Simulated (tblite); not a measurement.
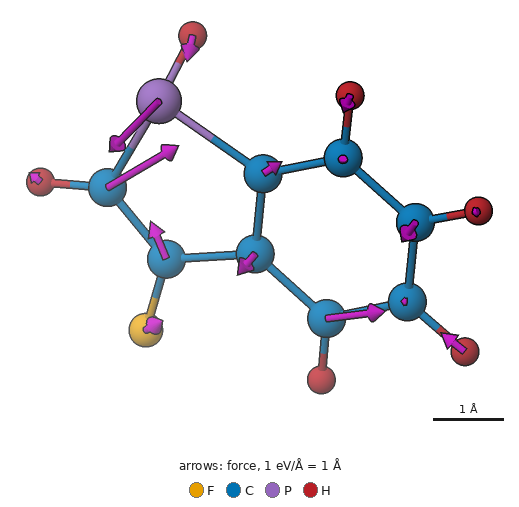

Starting geometry of C₈H₆FP with the computed forces as purple arrows. The picture is a ball-and-stick view, seen at a tilt.

Level of theory: GFN2-xTB geometry optimisation, gas phase in tblite 0.8.0. 

**What follows when this structure is relaxed?**

It isn't relaxed: the largest force vector, on a C atom, is 1.38 eV/Å. The final displacements follow the starting forces only in part (cosine between the two patterns 0.54). The atom that moves furthest after the best rigid fit is an H atom (0.082 Å). By element the largest moves are H 0.082 Å, P 0.072 Å, C 0.063 Å, F 0.035 Å. Some distances before and after: C–P 1.896 → 1.810 Å, H–P 1.425 → 1.401 Å, C–C 1.400 → 1.383 Å, C–H 1.094 → 1.080 Å. Among the angles between lasting bonds that change: P–C–H 125.6° → 123.5°. The energy falls by 12.1 kJ/mol in 33 geometry steps. Cost: 0.24 s on 1 thread of Arm Neoverse V1, with other jobs on the host.
